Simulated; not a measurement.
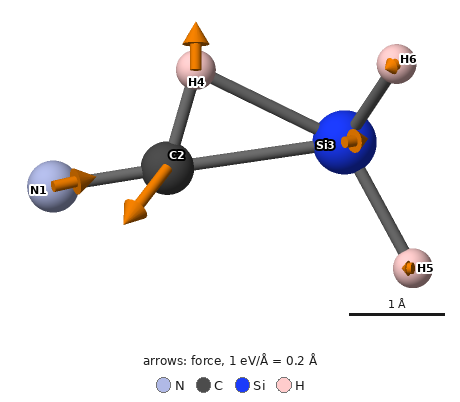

Starting geometry of CH3NSi with the computed forces as orange arrows. A ball-and-stick model, seen at a tilt.

The run was meant to prepare an end point of a later path (hydrogen shift) calculation, from a guessed geometry; whether the relaxed structure still is that end point isn't judged here.

All numbers below come from RKS PBE0/def2-SVP. (no spin polarisation; force threshold 0.02 eV/Å; at most 50 steps)

Is this structure relaxed? If not, where do the atoms go?

Answer. It isn't relaxed: the largest force vector, on C2, is 4.34 eV/Å. The final displacements have little in common with the starting forces (cosine between the two patterns 0.24). H4 moves most after the best rigid fit: 1.67 Å. By element the largest moves are H 1.67 Å, N 0.56 Å, C 0.44 Å, Si 0.43 Å. Some distances before and after: C2–H4 1.090 → 2.710 Å, Si3–H4 1.781 → 1.487 Å, N1–C2 1.224 → 1.160 Å, C2–Si3 1.896 → 1.859 Å. Bonds break: C2–H4 (1.09 → 2.71 Å). Among the angles between lasting bonds that change: C2–Si3–H4 34.3° → 107.7°, H4–Si3–H5 142.2° → 111.2°, H4–Si3–H6 85.9° → 111.2°. Over 11 geometry steps the energy falls by 111.9 kcal/mol. Largest force component: 4.1 eV/Å at the start, 0.0085 eV/Å at the end. Cost: 16 s on 1 thread of Intel(R) Xeon(R) Platinum 8488C (Sapphire Rapids), on a shared host, peak memory 0.22 GiB.
